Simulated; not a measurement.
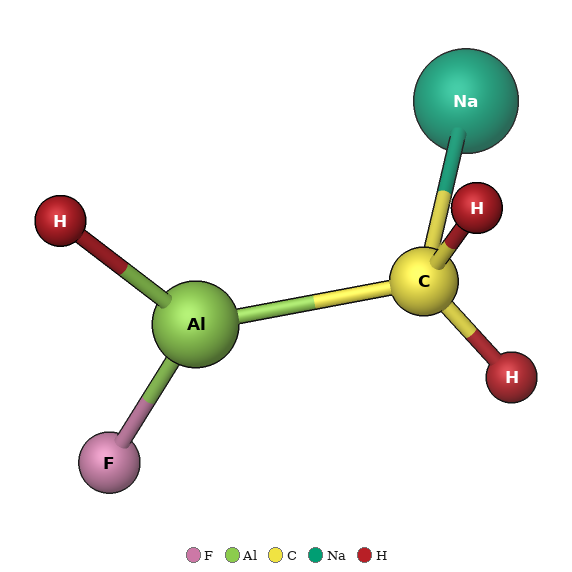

The computed structure is the end point of a PBE0-D4/def2-TZVP optimisation. No frequency run is at hand to confirm it as a minimum. Properties computed with RKS PBE0-D4/def2-TZVPP.

Q: What is the HOMO energy (Kohn–Sham orbital)?

A: −5.29 eV.

Q: What is the dispersion correction?

A: −9.4 kJ/mol.

Q: Give the LUMO energy (Kohn–Sham orbital) at this level.

A: −1.68 eV.

The PBE0-D4/def2-TZVPP run behind this (7 atoms in its input) took 3 s (wall time) on 2 threads of Arm Neoverse V1. The host was shared with other jobs. The program was a development build.
